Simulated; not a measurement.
# The crystal structure of Zn₂TeS

Zn₂TeS (space group P4̄m2, No. 115), with a = 4.049 Å and c = 5.691 Å. Cell and atoms were relaxed with PBEsol.

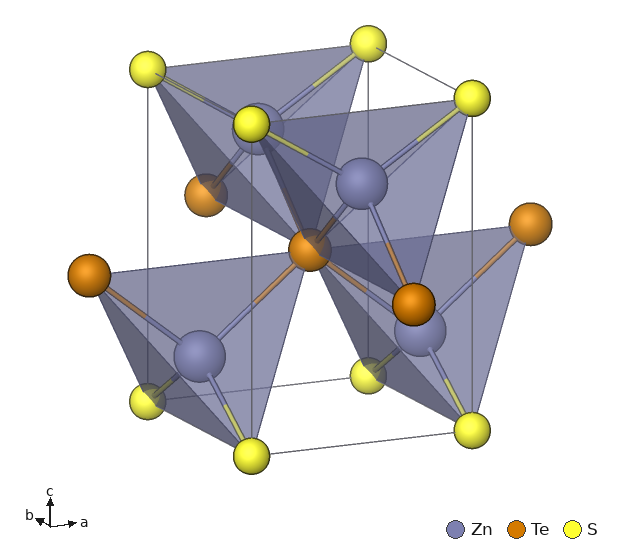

The Zn atoms sit inside the shaded polyhedra. Thin lines mark the conventional cell. Atoms beyond the cell are drawn where they complete the neighbours of those inside.

Each Zn has two Te and two S neighbours, two at 2.37 Å and two at 2.58 Å, at the corners of a distorted tetrahedron. Each Te is bound to four Zn. Each S is bound to four Zn. Taken together, the bonds run through the whole crystal in three dimensions.

The conventional cell holds 1 formula unit in 93.3 Å³, which makes a density of 5.17 g/cm³. The structure was constructed for the calculation and doesn't come from an experiment.

Run time: 8.8 s on 4 threads of Arm Neoverse V2, shared host (cell relaxation, PBEsol, Zn2TeS, 4 atoms, k-mesh 8×8×6, cutoff 420 eV).
